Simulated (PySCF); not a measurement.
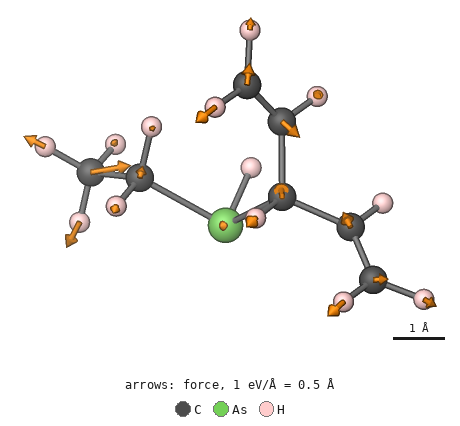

Starting geometry of C7H13As with the computed forces as orange arrows. Style: ball-and-stick. Shown from a free direction.

The start comes from GFN2-xTB. Its atoms were then displaced at random by about 0.01 Å.

Method: PBE0-D3(BJ)/def2-SVP geometry optimisation, gas phase (PySCF). 

**What follows when this structure is relaxed?**

It isn't relaxed: the largest force vector, on a C atom, is 1.71 eV/Å. The final displacements have little in common with the starting forces (cosine between the two patterns 0.28). The largest move after the best rigid fit is that of an H atom, 0.16 Å. Largest moves by element: H 0.16 Å, As 0.11 Å, C 0.08 Å. Near-neighbour distances that change, for instance: C–H 1.067 → 1.102 Å, As–C 2.050 → 2.025 Å, C–C 1.320 → 1.336 Å, C–H 1.091 → 1.103 Å. Among the angles between lasting bonds that change: C–C–As 107.1° → 111.4°, H–C–H 110.8° → 107.4°, C–C–H 108.9° → 112.1°. The energy falls by 4.31 kcal/mol in 5 geometry steps.

Run time: the PBE0-D3(BJ)/def2-SVP geometry optimisation behind this (21 atoms in its input) took 81 s on one thread of Intel Xeon 6975P-C, with a peak memory of 0.95 GiB. The host was shared, so the time is rough.
